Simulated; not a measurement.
# Ta5Ru: further runs on a relaxed guess

The task, for Ta5Ru: get its elastic tensor and repeat the electronic structure at other levels of theory.

Program: an electronic-structure code. Level of theory: DFT PBE, scalar-relativistic, plane waves, PAW, unless a step names another level. These are calculated values, not measurements.

1 further run of the same task is left out (set aside as unsound or not needed). Runs told in other sessions of the task aren't counted.

### 1 Starting point

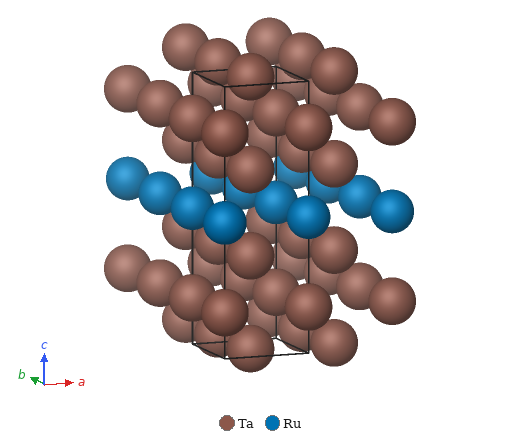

Start, viewed slightly off an axis; tantalum brown, ruthenium blue. 2×3×1 cells are drawn. Atoms on the faces are drawn again on the opposite ones.

Structure file:

```cif
data_structure
_symmetry_space_group_name_H-M 'P4/mmm'
_symmetry_Int_Tables_number 123
_cell_length_a 3.2397
_cell_length_b 3.2397
_cell_length_c 9.9719
_cell_angle_alpha 90.000
_cell_angle_beta 90.000
_cell_angle_gamma 90.000
_cell_volume 104.66
loop_
_atom_site_label
_atom_site_type_symbol
_atom_site_symmetry_multiplicity
_atom_site_Wyckoff_symbol
_atom_site_fract_x
_atom_site_fract_y
_atom_site_fract_z
_atom_site_occupancy
Ta1 Ta 2 g 0.00000 0.00000 0.16987 1
Ta2 Ta 2 h 0.50000 0.50000 0.34131 1
Ta3 Ta 1 c 0.50000 0.50000 0.00000 1
Ru1 Ru 1 b 0.00000 0.00000 0.50000 1
```

The cell was relaxed beforehand at this level, from a generated guess; it is a trial structure. At a tolerance of 0.05 Å it has space group P4/mmm (No. 123); it has 17.44 Å³/atom, an uncorrected energy of -0.19 eV/atom over the elements and, on its mesh, gap none (metal).

### 2 Elastic constants, atoms relaxed

input.yaml

```yaml
crystal:
  lattice:
    - [3.245625638, 0.0, 0.0]
    - [0.0, 3.245625638, 0.0]
    - [0.0, 0.0, 9.9456122861]
  atoms:
    - { symbol: Ta, position: [0.0, 0.0, 0.1697799226] }
    - { symbol: Ta, position: [0.5, 0.5, 0.3413717428] }
    - { symbol: Ta, position: [0.5, 0.5, 0.6586282572] }
    - { symbol: Ta, position: [0.0, 0.0, 0.8302200774] }
    - { symbol: Ta, position: [0.5, 0.5, 0.0] }
    - { symbol: Ru, position: [0.0, 0.0, 0.5] }
basis:
  ecutwfc: 420
kpoints:
  mp_grid: { grid: [12, 12, 4] }
hamiltonian:
  xc: pbe
scf:
  occupations: { method: fermi_dirac, width: 0.15 }
output:
  forces: true
  stress: true
  eigenvalues: true
elastic:
  mode: relaxed_ion
  amplitude: 0.005
  stencil: two_point
```

Command:

```sh
dft run input.yaml --threads 4 --pin off --max-ram 8192MiB --backend cpu --events-out ev --progress --plain --runs-dir out
```

Standard output:

```text
Warning: RAYON_NUM_THREADS=4 ignored (pool sized by the plan → 4); use --threads N
band count auto-derived: 53 (N_el = 81.0; filled up to band 41; 49 by the electrons, moments and atoms)
Engine: dft, x86_64-unknown-linux-gnu
Pseudopotentials: kind: paw
Pseudopotential: Ta, paw, valence charge 13, recommended cutoff 420 eV (normal), Ta.paw
Pseudopotential: Ru, paw, valence charge 16, recommended cutoff 420 eV (normal), Ru.paw
Functional definition: PBE
  parameter kappa = 0.804
  parameter beta = 0.06672455060314922
  exchange = pbe_x(kappa = kappa, mu = beta*pi^2/3)
  correlation = pbe_c(beta = beta)
Crystal: 6 atoms, lattice volume = 104.768 Å³
Basis set: ecut = 420 eV, 2073 PW (Γ), exchange–correlation on 48×48×144 points (8 copies of the dense FFT grid, shifted against one another)
Bands: 53, of which v1, the nominal top of the filled ones, is band 41 counted from 1 (40 counted from 0)
Symmetry: 16 space group operations
Space group: P4/mmm (ITA 123), of the structure as read, at distance tolerance 4.7e-5 Å
k-points: 84 of 576
Non-local potential: Ta, projectors of the file, l = 0: 3, l = 1: 2, l = 2: 2, l = 3: 1
Non-local potential: Ru, projectors of the file, l = 0: 3, l = 1: 2, l = 2: 2, l = 3: 1
PAW form: soft (Blöchl's): semilocal exchange-correlation on the pseudo side does not see the compensation charge
PAW one-centre angular grid: Ta, 590 points (default); XC on 64 Gauss nodes
PAW one-centre angular grid: Ru, 590 points (default); XC on 64 Gauss nodes
Initial density: superposition of atomic densities (neutral atoms: chi_scale 0, normalization atom), corrected by the library's trained network
Initial wavefunctions: pseudopotential atomic-orbital guess
Functional: x = pbe(κ = 0.804, μ = 0.2195149727645171), c = pbe(β = 0.06672455060314922)
SCF iter   1: F=—  HF=-55541.281569 eV  |F-HF|=—  |Δ(HF+E_count)|=         —  Δρ=1.09e-2  dr2=1.12e0  ethr=1.77e-3  ⟨swp⟩=4.7  Hψ=14352  notcnv=0  defer=2
preconditioner: auto → Kerker (q_TF=auto, 2.614 Å⁻¹)  [metal: Δε(μ)=0.006 eV  Ē_g=5.136 eV  σ=0.150 eV  W_gap=0.01  n_scr=28 (ndim 8)  ℏωp=20.8 eV  f_vac=0.000  D(μ)=4.39/eV (n_scr^D=40)]
SCF iter   2: F=—  HF=-55541.245168 eV  |F-HF|=—  |Δ(HF+E_count)|=   3.64e-2  Δρ=5.75e-3  dr2=3.82e-1  ethr=1.39e-3  ⟨swp⟩=1.0  Hψ=5127  notcnv=0
SCF iter   3: F=—  HF=-55541.226277 eV  |F-HF|=—  |Δ(HF+E_count)|=   1.89e-2  Δρ=7.96e-4  dr2=1.29e-3  ethr=4.71e-4  ⟨swp⟩=1.0  Hψ=4435  notcnv=0
SCF iter   4: F=—  HF=-55541.226242 eV  |F-HF|=—  |Δ(HF+E_count)|=   3.54e-5  Δρ=1.57e-4  dr2=9.81e-5  ethr=1.60e-6  ⟨swp⟩=2.0  Hψ=5841  notcnv=0
SCF iter   5: F=—  HF=-55541.226232 eV  |F-HF|=—  |Δ(HF+E_count)|=   1.02e-5  Δρ=3.41e-5  dr2=3.82e-6  ethr=1.21e-7  ⟨swp⟩=1.2  Hψ=4536  notcnv=0
SCF iter   6: F=—  HF=-55541.226232 eV  |F-HF|=—  |Δ(HF+E_count)|=   5.14e-7  Δρ=7.48e-6  dr2=6.65e-8  ethr=4.72e-9  ⟨swp⟩=2.1  Hψ=7156  notcnv=0
SCF iter   7: F=—  HF=-55541.226232 eV  |F-HF|=—  |Δ(HF+E_count)|=   8.11e-9  Δρ=1.63e-6  dr2=7.40e-9  ethr=8.20e-11  ⟨swp⟩=2.0  Hψ=7025  notcnv=0
SCF iter   8: F=—  HF=-55541.226232 eV  |F-HF|=—  |Δ(HF+E_count)|=  5.46e-10  Δρ=2.95e-7  dr2=9.75e-11  ethr=9.13e-12  ⟨swp⟩=1.5  Hψ=4741  notcnv=0
SCF iter   9: F=—  HF=-55541.226232 eV  |F-HF|=—  |Δ(HF+E_count)|=  7.28e-12  Δρ=6.31e-8  dr2=8.59e-12  ethr=1.20e-13 (applied; sched 1.00e-12)  ⟨swp⟩=2.0  Hψ=7264  notcnv=0  defer=16
SCF iter  10: F=—  HF=-55541.226232 eV  |F-HF|=—  |Δ(HF+E_count)|=  2.18e-11  Δρ=1.33e-8  dr2=2.45e-13  ethr=1.06e-14 (applied; sched 1.00e-12)  ⟨swp⟩=1.8  Hψ=5206  notcnv=0  defer=19
SCF iter  11: F=-55541.226232 eV  HF=-55541.226232 eV  |F-HF|=2.18e-11  |Δ(HF+E_count)|=  1.46e-11  Δρ=2.89e-9  dr2=1.23e-14  ethr=1.00e-12  ⟨swp⟩=5.0  Hψ=13458  notcnv=0
the search or the solves at the SCF's close seem to have found levels that the self-consistency loop had missed (the run counts 10). By its estimate they hold under 1e-12 electrons; where the run keeps them, the occupations were computed again with them
SCF 1 converged in 11 iterations: F = -55541.226232 eV  dr2 = 1.23e-14
relax step   1: F+E_penalty+E_count = -55541.22623220 eV  Δ(F+E_penalty+E_count) = +0.000e0 eV  max|allowed force component| = 1.912e-4 eV/Å  Δτ_max = 0.0000 Å  (11 SCF iters, accepted)
[... from here on, the SCF cycles and remarks between the steps are left out ...]
relax step   2: F+E_penalty+E_count = -55541.22623212 eV  Δ(F+E_penalty+E_count) = +7.814e-8 eV  max|allowed force component| = 8.054e-4 eV/Å  Δτ_max = 0.0001 Å  (10 SCF iters, rejected (line search))
relax step   3: F+E_penalty+E_count = -55541.22623220 eV  Δ(F+E_penalty+E_count) = -3.936e-9 eV  max|allowed force component| = 5.889e-6 eV/Å  Δτ_max = 0.0000 Å  (7 SCF iters, accepted)
relax step   1: F+E_penalty+E_count = -55541.22379203 eV  Δ(F+E_penalty+E_count) = +0.000e0 eV  max|allowed force component| = 3.823e-3 eV/Å  Δτ_max = 0.0000 Å  (11 SCF iters, accepted)
relax step   2: F+E_penalty+E_count = -55541.22379326 eV  Δ(F+E_penalty+E_count) = -1.231e-6 eV  max|allowed force component| = 6.264e-4 eV/Å  Δτ_max = 0.0002 Å  (7 SCF iters, accepted)
relax step   3: F+E_penalty+E_count = -55541.22379329 eV  Δ(F+E_penalty+E_count) = -2.578e-8 eV  max|allowed force component| = 1.299e-4 eV/Å  Δτ_max = 0.0000 Å  (10 SCF iters, accepted)
relax step   4: F+E_penalty+E_count = -55541.22379329 eV  Δ(F+E_penalty+E_count) = -9.750e-10 eV  max|allowed force component| = 8.420e-5 eV/Å  Δτ_max = 0.0000 Å  (10 SCF iters, accepted)
relax step   5: F+E_penalty+E_count = -55541.22379329 eV  Δ(F+E_penalty+E_count) = -5.457e-10 eV  max|allowed force component| = 7.132e-7 eV/Å  Δτ_max = 0.0000 Å  (10 SCF iters, accepted)
relax step   1: F+E_penalty+E_count = -55541.22385728 eV  Δ(F+E_penalty+E_count) = +0.000e0 eV  max|allowed force component| = 2.561e-3 eV/Å  Δτ_max = 0.0000 Å  (11 SCF iters, accepted)
relax step   2: F+E_penalty+E_count = -55541.22385791 eV  Δ(F+E_penalty+E_count) = -6.358e-7 eV  max|allowed force component| = 8.650e-5 eV/Å  Δτ_max = 0.0002 Å  (7 SCF iters, accepted)
relax step   3: F+E_penalty+E_count = -55541.22385791 eV  Δ(F+E_penalty+E_count) = -5.093e-10 eV  max|allowed force component| = 7.239e-7 eV/Å  Δτ_max = 0.0000 Å  (10 SCF iters, accepted)
relax step   1: F+E_penalty+E_count = -55541.22373508 eV  Δ(F+E_penalty+E_count) = +0.000e0 eV  max|allowed force component| = 2.304e-2 eV/Å  Δτ_max = 0.0000 Å  (11 SCF iters, accepted)
relax step   2: F+E_penalty+E_count = -55541.22378009 eV  Δ(F+E_penalty+E_count) = -4.501e-5 eV  max|allowed force component| = 3.391e-3 eV/Å  Δτ_max = 0.0014 Å  (9 SCF iters, accepted)
relax step   3: F+E_penalty+E_count = -55541.22378097 eV  Δ(F+E_penalty+E_count) = -8.766e-7 eV  max|allowed force component| = 7.771e-4 eV/Å  Δτ_max = 0.0001 Å  (7 SCF iters, accepted)
relax step   4: F+E_penalty+E_count = -55541.22378093 eV  Δ(F+E_penalty+E_count) = +4.441e-8 eV  max|allowed force component| = 1.069e-3 eV/Å  Δτ_max = 0.0001 Å  (7 SCF iters, rejected (line search))
relax step   5: F+E_penalty+E_count = -55541.22378103 eV  Δ(F+E_penalty+E_count) = -5.529e-8 eV  max|allowed force component| = 5.295e-6 eV/Å  Δτ_max = 0.0000 Å  (7 SCF iters, accepted)
relax step   1: F+E_penalty+E_count = -55541.22377710 eV  Δ(F+E_penalty+E_count) = +0.000e0 eV  max|allowed force component| = 2.289e-2 eV/Å  Δτ_max = 0.0000 Å  (11 SCF iters, accepted)
relax step   2: F+E_penalty+E_count = -55541.22382402 eV  Δ(F+E_penalty+E_count) = -4.692e-5 eV  max|allowed force component| = 1.029e-3 eV/Å  Δτ_max = 0.0015 Å  (8 SCF iters, accepted)
relax step   3: F+E_penalty+E_count = -55541.22382415 eV  Δ(F+E_penalty+E_count) = -1.310e-7 eV  max|allowed force component| = 1.067e-5 eV/Å  Δτ_max = 0.0001 Å  (7 SCF iters, accepted)
relax step   1: F+E_penalty+E_count = -55541.22549110 eV  Δ(F+E_penalty+E_count) = +0.000e0 eV  max|allowed force component| = 7.849e-3 eV/Å  Δτ_max = 0.0000 Å  (9 SCF iters, accepted)
relax step   2: F+E_penalty+E_count = -55541.22549586 eV  Δ(F+E_penalty+E_count) = -4.757e-6 eV  max|allowed force component| = 4.613e-3 eV/Å  Δτ_max = 0.0003 Å  (11 SCF iters, accepted)
relax step   3: F+E_penalty+E_count = -55541.22549852 eV  Δ(F+E_penalty+E_count) = -2.661e-6 eV  max|allowed force component| = 9.596e-4 eV/Å  Δτ_max = 0.0005 Å  (11 SCF iters, accepted)
relax step   4: F+E_penalty+E_count = -55541.22549879 eV  Δ(F+E_penalty+E_count) = -2.696e-7 eV  max|allowed force component| = 1.040e-4 eV/Å  Δτ_max = 0.0002 Å  (11 SCF iters, accepted)
relax step   5: F+E_penalty+E_count = -55541.22549876 eV  Δ(F+E_penalty+E_count) = +3.119e-8 eV  max|allowed force component| = 6.048e-4 eV/Å  Δτ_max = 0.0000 Å  (7 SCF iters, rejected (line search))
relax step   6: F+E_penalty+E_count = -55541.22549879 eV  Δ(F+E_penalty+E_count) = -1.251e-9 eV  max|allowed force component| = 1.100e-6 eV/Å  Δτ_max = 0.0000 Å  (11 SCF iters, accepted)
relax step   1: F+E_penalty+E_count = -55541.22549110 eV  Δ(F+E_penalty+E_count) = +0.000e0 eV  max|allowed force component| = 7.849e-3 eV/Å  Δτ_max = 0.0000 Å  (9 SCF iters, accepted)
relax step   2: F+E_penalty+E_count = -55541.22549878 eV  Δ(F+E_penalty+E_count) = -7.681e-6 eV  max|allowed force component| = 2.078e-4 eV/Å  Δτ_max = 0.0010 Å  (11 SCF iters, accepted)
relax step   3: F+E_penalty+E_count = -55541.22549879 eV  Δ(F+E_penalty+E_count) = -7.560e-9 eV  max|allowed force component| = 6.114e-6 eV/Å  Δτ_max = 0.0000 Å  (10 SCF iters, accepted)
relax step   1: F+E_penalty+E_count = -55541.22556428 eV  Δ(F+E_penalty+E_count) = +0.000e0 eV  max|allowed force component| = 1.896e-4 eV/Å  Δτ_max = 0.0000 Å  (9 SCF iters, accepted)
relax step   2: F+E_penalty+E_count = -55541.22556429 eV  Δ(F+E_penalty+E_count) = -3.871e-9 eV  max|allowed force component| = 2.779e-5 eV/Å  Δτ_max = 0.0000 Å  (10 SCF iters, accepted)
relax step   1: F+E_penalty+E_count = -55541.22556428 eV  Δ(F+E_penalty+E_count) = +0.000e0 eV  max|allowed force component| = 1.896e-4 eV/Å  Δτ_max = 0.0000 Å  (9 SCF iters, accepted)
relax step   2: F+E_penalty+E_count = -55541.22556420 eV  Δ(F+E_penalty+E_count) = +8.045e-8 eV  max|allowed force component| = 8.303e-4 eV/Å  Δτ_max = 0.0001 Å  (7 SCF iters, rejected (line search))
relax step   3: F+E_penalty+E_count = -55541.22556429 eV  Δ(F+E_penalty+E_count) = -3.907e-9 eV  max|allowed force component| = 3.065e-6 eV/Å  Δτ_max = 0.0000 Å  (7 SCF iters, accepted)
iter 1 solved again at ethr=1.00e-12 eV; its pass at ethr=3.10e-3 eV (dr2=8.75e-11 eV) is discarded
SCF iter   1: F=—  HF=-55541.225569 eV  |F-HF|=—  |Δ(HF+E_count)|=         —  Δρ=3.92e-7  dr2=9.70e-11  ethr=1.00e-12  ⟨swp⟩=2.0  Hψ=27227  notcnv=0
SCF iter   2: F=—  HF=-55541.225564 eV  |F-HF|=—  |Δ(HF+E_count)|=   4.60e-6  Δρ=1.79e-7  dr2=1.65e-11  ethr=1.20e-13 (applied; sched 1.00e-12)  ⟨swp⟩=3.0  Hψ=17695  notcnv=0
SCF iter   3: F=—  HF=-55541.225564 eV  |F-HF|=—  |Δ(HF+E_count)|=  7.28e-12  Δρ=1.22e-7  dr2=8.07e-12  ethr=2.03e-14 (applied; sched 1.00e-12)  ⟨swp⟩=1.0  Hψ=6837  notcnv=0
SCF iter   4: F=—  HF=-55541.225564 eV  |F-HF|=—  |Δ(HF+E_count)|=  3.64e-11  Δρ=5.77e-8  dr2=2.08e-12  ethr=9.97e-15 (applied; sched 1.00e-12)  ⟨swp⟩=1.0  Hψ=6837  notcnv=0
SCF iter   5: F=—  HF=-55541.225564 eV  |F-HF|=—  |Δ(HF+E_count)|=  2.18e-11  Δρ=4.90e-8  dr2=1.50e-12  ethr=2.57e-15 (applied; sched 1.00e-12)  ⟨swp⟩=1.0  Hψ=6838  notcnv=0
SCF iter   6: F=—  HF=-55541.225564 eV  |F-HF|=—  |Δ(HF+E_count)|=  7.28e-12  Δρ=3.34e-8  dr2=6.91e-13  ethr=1.86e-15 (applied; sched 1.00e-12)  ⟨swp⟩=1.0  Hψ=6837  notcnv=0
SCF iter   7: F=—  HF=-55541.225564 eV  |F-HF|=—  |Δ(HF+E_count)|=  7.28e-12  Δρ=1.66e-8  dr2=1.81e-13  ethr=8.54e-16 (applied; sched 1.00e-12)  ⟨swp⟩=1.0  Hψ=6837  notcnv=0
SCF iter   8: F=—  HF=-55541.225564 eV  |F-HF|=—  |Δ(HF+E_count)|=  2.18e-11  Δρ=2.07e-8  dr2=2.72e-13  ethr=2.23e-16 (applied; sched 1.00e-12)  ⟨swp⟩=1.0  Hψ=6846  notcnv=0
iter 9 did not close the SCF: its close was put off for the readings that it lacked (scf_convergence_deferred on its scf_iter line)
SCF iter   9: F=-55541.225564 eV  HF=-55541.225564 eV  |F-HF|=1.46e-11  |Δ(HF+E_count)|=  1.46e-11  Δρ=1.24e-8  dr2=9.63e-14  ethr=3.36e-16 (applied; sched 1.00e-12)  ⟨swp⟩=1.0  Hψ=6837  notcnv=0
iter 10 did not close the SCF: its close was put off for the readings that it lacked (scf_convergence_deferred on its scf_iter line)
SCF iter  10: F=-55541.225564 eV  HF=-55541.225564 eV  |F-HF|=2.91e-11  |Δ(HF+E_count)|=  1.46e-11  Δρ=9.43e-11  dr2=1.03e-17  ethr=1.23e-16 (applied; sched 1.00e-12)  ⟨swp⟩=1.3  Hψ=6885  notcnv=0
iter 11 did not close the SCF: its close was put off for the readings that it lacked (scf_convergence_deferred on its scf_iter line)
SCF iter  11: F=-55541.225564 eV  HF=-55541.225564 eV  |F-HF|=1.46e-11  |Δ(HF+E_count)|=  1.46e-11  Δρ=4.07e-11  dr2=3.08e-18  ethr=1.23e-16 (applied; sched 1.00e-12)  ⟨swp⟩=1.0  Hψ=6837  notcnv=0
iter 12 did not close the SCF: its close was put off for the readings that it lacked (scf_convergence_deferred on its scf_iter line)
SCF iter  12: F=-55541.225564 eV  HF=-55541.225564 eV  |F-HF|=1.46e-11  |Δ(HF+E_count)|=    0.00e0  Δρ=2.05e-11  dr2=5.10e-19  ethr=1.23e-16 (applied; sched 1.00e-12)  ⟨swp⟩=1.0  Hψ=6837  notcnv=0
SCF iter  13: F=-55541.225564 eV  HF=-55541.225564 eV  |F-HF|=7.28e-12  |Δ(HF+E_count)|=  7.28e-12  Δρ=8.01e-12  dr2=3.75e-20  ethr=1.00e-12  ⟨swp⟩=1.0  Hψ=14195  notcnv=0
SCF 42 converged in 13 iterations: F = -55541.225564 eV  dr2 = 3.75e-20
SCF converged after 14 iterations
Free energy (F): -55541.226232 eV
Harris-Foulkes:  -55541.226232 eV  (|F-HF|=7.28e-12)
Internal energy: -55540.875654 eV  (E = F + TS)
E sigma→0 (E₀):  -55541.050943 eV
Entropy (-TS):   -0.350579 eV (-58.430 meV/atom)
Fermi energy:    19.273294 eV
--- Per-component energies (eV) ---
  E_band       = -614.995195
  E_kinetic    = 2342.193788
  E_local      = -4377.246678  (includes V_loc(G=0)·N_el)
  E_nonlocal   = 416.111255
  E_hartree    = 1524.798265
  E_xc         = -1282.659451
  E_vxc        = -1259.148588  (∫ρ·V_xc dr)
  E_paw        = -45443.783264  (= ΣΔE_a)
  E_vpaw       = -786.502027  (= ΣTr[D̂ρ^β])
  E_aug_tail   = 0.000524  (compensation charges beyond the density's cutoff)
  E_ewald      = -8720.290093
  E_smearing   = -0.350579  (= −TS)
  E_closure    = 0.000000  (closes the sum)
  Σ components = -55541.226232   (vs F -55541.226232, Δ=0.00e0)
--- Forces (eV/Å), atoms counted from 1 ---
  atom   1  Ta     0.00000000     0.00000000    -0.00000394
  atom   2  Ta    -0.00000000     0.00000000     0.00000588
  atom   3  Ta     0.00000000     0.00000000    -0.00000588
  atom   4  Ta     0.00000000     0.00000000     0.00000394
  atom   5  Ta     0.00000000    -0.00000000     0.00000000
  atom   6  Ru    -0.00000000     0.00000000     0.00000000
  max |Σ_I F_I| component: 1.44e-29 eV/Å
--- Stress (GPa, compression-positive) ---
        0.000869       0.000000       0.000000
        0.000000       0.000869       0.000000
        0.000000       0.000000      -0.003143
  P = ⅓ Tr σ = -0.0005 GPa (-0.005 kbar)
--- Band table (eV; the first three rows and the last of 84) ---
  k-point 0: bands = ["-53.5366", "-48.4914", "-48.4855", "-47.8259", "-47.7882", "-47.6319", "-23.5168", "-23.5168", "-23.5154", "-15.1745", "-15.0143", "-14.9447", "-14.9447", "-14.9334", "-14.9334", "-14.6021", "-14.4162", "-14.4162", "-14.3813", "-14.1740", "-14.1740", "-13.9571", "-13.8564", "-13.8564", "11.1679", "13.1988", "13.4138", "14.5835", "14.6745", "15.9231", "15.9606", "16.1008", "16.4683", "17.3985", "17.3985", "17.6361", "19.1520", "19.5791", "19.5791", "19.8077", "19.8077", "19.8400", "20.6778", "20.9247", "21.1294", "21.2498", "21.2498", "21.6869", "21.6869", "22.2906", "22.9141", "23.3521", "23.8233"]
[... 3 lines left out ...]
--- Elastic constants: 4 strain directions × 2 members + reference (group order 16) ---
  dense FFT box of the reference and of every strained cell: 24×24×72
  strains applied: 11, 33, 23, 12; error gains: componentwise 1.00 (the most a stress slope's error grows in a printed constant), spectral 1.41 (1 for all six strains in a standard setting)
  reference relaxed by the batch: 3 steps; max|allowed force component| 1.91e-4 eV/Å at the deck's positions, 5.89e-6 at the last accepted step, 5.88e-6 by the solve of record
  largest displacement 1.6e-5 Å; the constants are those of the deck's cell at these positions:
  atoms:
    - { symbol: Ta, position: [0.0, 7.073789956147063e-42, 0.16977835551165868] }
    - { symbol: Ta, position: [0.5, 0.5, 0.3413707892906834] }
    - { symbol: Ta, position: [0.5, 0.5, 0.6586292107093165] }
    - { symbol: Ta, position: [0.0, 7.073789956147063e-42, 0.8302216444883412] }
    - { symbol: Ta, position: [0.5, 0.5, 0.0] }
    - { symbol: Ru, position: [0.0, 2.1221369868441188e-41, 0.49999999999999994] }
  C = ∂σ_k/∂η_j (tension-positive GPa; Voigt order 11 22 33 23 13 12):
       295.584    190.708    162.190      0.000      0.000     -0.000
       190.708    295.584    162.190      0.000      0.000     -0.000
       162.167    162.167    298.675      0.000      0.000     -0.000
         0.000      0.000      0.000     90.593      0.000      0.000
         0.000      0.000      0.000      0.000     90.593      0.000
        -0.000     -0.000      0.000      0.000      0.000     81.842
  reference stress σ⁰ (GPa):     -0.001     -0.001      0.003     -0.000     -0.000     -0.000
  C* (energy form; C + prestress term) asymmetry max|C*_kj − C*_jk| = 1.871e-2 GPa — a small one proves nothing (zero by symmetry where the batch's group is 432, −43m or m−3m); a large one is finite-difference/SCF noise where every solve meets its electron count
  moduli (Voigt/Reuss/Hill, GPa): K = 213.33/213.00/213.17   G = 77.59/74.42/76.01   E = 203.80   ν = 0.341
  mechanically stable: yes (min eigenvalue of sym C = 81.84 GPa)
  the stresses are not corrected for the forces that the relaxations left standing (`elastic.f_tol`)
  strain η (Voigt 11):  stress-route row diagonal C_11 = 295.58 GPa, energy-path curvature d²(F+E_count+ΔE)/dδ²/Ω₀ = 295.55 GPa
         δ    σ_11 (GPa)             F (eV)   n_scf  n_hpsi   n_pw
    -5.000e-3      -1.5047      -55541.2237933      11  132676   2073   relax 5 steps, max|allowed force component| 7.13e-7 eV/Å
     5.000e-3       1.4512      -55541.2238579      14  156252   2089   relax 3 steps, max|allowed force component| 7.24e-7 eV/Å
  strain η (Voigt 33):  stress-route row diagonal C_33 = 298.68 GPa, energy-path curvature d²(F+E_count+ΔE)/dδ²/Ω₀ = 298.64 GPa
         δ    σ_33 (GPa)             F (eV)   n_scf  n_hpsi   n_pw
    -5.000e-3      -1.5147      -55541.2237810      14   88924   2065   relax 5 steps, max|allowed force component| 5.30e-6 eV/Å
     5.000e-3       1.4721      -55541.2238242      14   89207   2086   relax 3 steps, max|allowed force component| 1.07e-5 eV/Å
  strain η (Voigt 23):  stress-route row diagonal C_44 = 90.59 GPa, energy-path curvature d²(F+E_count+ΔE)/dδ²/Ω₀ = 90.58 GPa
         δ    σ_23 (GPa)             F (eV)   n_scf  n_hpsi   n_pw
    -5.000e-3      -0.4530      -55541.2254988      12  174918   2081   relax 6 steps, max|allowed force component| 1.10e-6 eV/Å
     5.000e-3       0.4530      -55541.2254988      12  174946   2081   relax 3 steps, max|allowed force component| 6.11e-6 eV/Å
  strain η (Voigt 12):  stress-route row diagonal C_66 = 81.84 GPa, energy-path curvature d²(F+E_count+ΔE)/dδ²/Ω₀ = 81.85 GPa
         δ    σ_12 (GPa)             F (eV)   n_scf  n_hpsi   n_pw
    -5.000e-3      -0.4092      -55541.2255643      12  123837   2081   relax 2 steps, max|allowed force component| 2.78e-5 eV/Å
     5.000e-3       0.4092      -55541.2255643      13  129781   2081   relax 3 steps, max|allowed force component| 3.07e-6 eV/Å
```

Wall time 7.4 min (4 threads of Intel Xeon Platinum 8259CL at 2.50GHz (Skylake/Cascade Lake), shared host); peak memory 1.2 GiB.

Derived from the tensor and the density, 15.942 g/cm³, with v_l = √((B+4G/3)/ρ), v_t = √(G/ρ), v_m = [(2/v_t³+1/v_l³)/3]^(−1/3) and Θ = (ħ/k_B)·v_m·(6π²n/V)^(1/3):

| quantity | value |
| --- | --- |
| bulk modulus B | 213.2 GPa |
| shear modulus G | 76.0 GPa |
| B/G | 2.80 |
| universal anisotropy index | 0.21 |
| sound speeds v_l, v_t | 4442, 2184 m/s |
| Debye temperature Θ | 281 K |

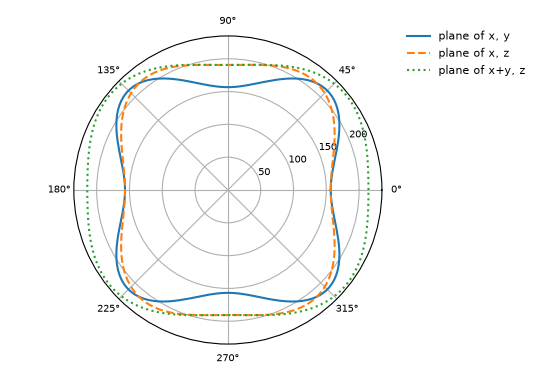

Young's modulus (GPa, as the radius) by direction in planes through the Cartesian axes; the angle runs from the first direction named to the second, and planes that repeat another are left out.

(Continued in part 2 of 2.)
